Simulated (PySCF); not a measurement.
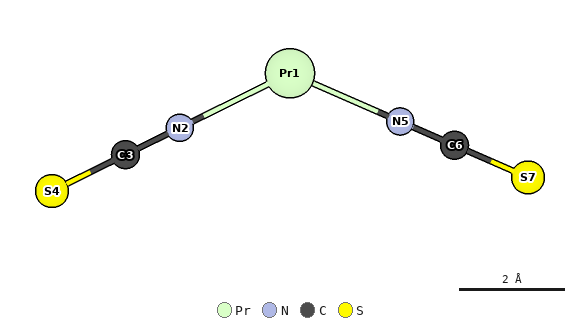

Starting structure of PrC2N2S2 (charge +1). The picture is a ball-and-stick view, seen at a tilt.

The calculation used PySCF 2.14.0, RKS PBE0, Pr lcecp-1-SVP with ECP48, N def2-SVP, C def2-SVP, S def2-SVP; non-relativistic Hamiltonian with scalar-relativistic core potentials; density fitting.

Input
```
mol = gto.M(atom='''
Pr     0.00000     0.00000    -0.77517
N      2.20280    -0.00000     0.21063
C      3.28900    -0.00000     0.69673
S      4.75860    -0.00000     1.35443
N     -2.20280     0.00000     0.21063
C     -3.28900     0.00000     0.69673
S     -4.75860     0.00000     1.35443''',
    basis={'Pr': 'lcecp-1-SVP', 'N': 'def2-SVP', 'C': 'def2-SVP', 'S': 'def2-SVP'},
    ecp={'Pr': 'lcecp-1-SVP'},
    charge=1, spin=0)
mf = dft.RKS(mol, xc='PBE0')
mf.grids.atom_grid = (50, 194)  # f atoms: at least (60, 302), unpruned
mf = mf.density_fit()  # Pr AutoAux, N def2-universal-JKFIT, C def2-universal-JKFIT, S def2-universal-JKFIT
mf.conv_tol = 1e-08; mf.max_cycle = 55
mf.kernel(dm0)
# quasi-Newton relaxation in Cartesian coordinates to a largest gradient under 0.00045 Eh/bohr, steps kept in the point group
```

Launched with:
```bash
OMP_NUM_THREADS=2 python run.py
```

> Predict the outcome.

The largest moves after the best rigid fit, 1.03 Å, are those of S4 and S7. By element the largest moves are S 1.03 Å, C 0.63 Å, Pr 0.54 Å, N 0.52 Å. Near-neighbour distances that change, for instance: Pr1–N2 2.413 → 2.163 Å, Pr1–C3 3.603 → 3.379 Å, C3–S4 1.610 → 1.556 Å, N2–C3 1.190 → 1.220 Å. Bond angles that change, for instance: N2–Pr1–N5 131.8° → 108.4°, Pr1–N5–C6 180.0° → 173.8°. Over 16 geometry steps the energy falls by 1.040 eV. Largest force component: 4.2 eV/Å at the start, 0.02 eV/Å at the end.

The structure at the end:

```xyz
7

Pr    0.0000    0.0000   -1.3105
N     1.7546    0.0000   -0.0451
C     2.6612    0.0000    0.7716
S     3.8262    0.0000    1.8029
N    -1.7546    0.0000   -0.0451
C    -2.6612    0.0000    0.7716
S    -3.8262    0.0000    1.8029
```

After the run, drawn alike:

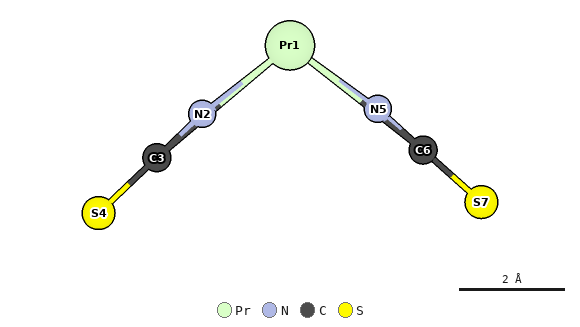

Timing: the PySCF run behind this (7 atoms in its input) took 1.9 min of wall time on 2 threads of Arm Neoverse V1. The host was shared with other jobs, which can slow a run.
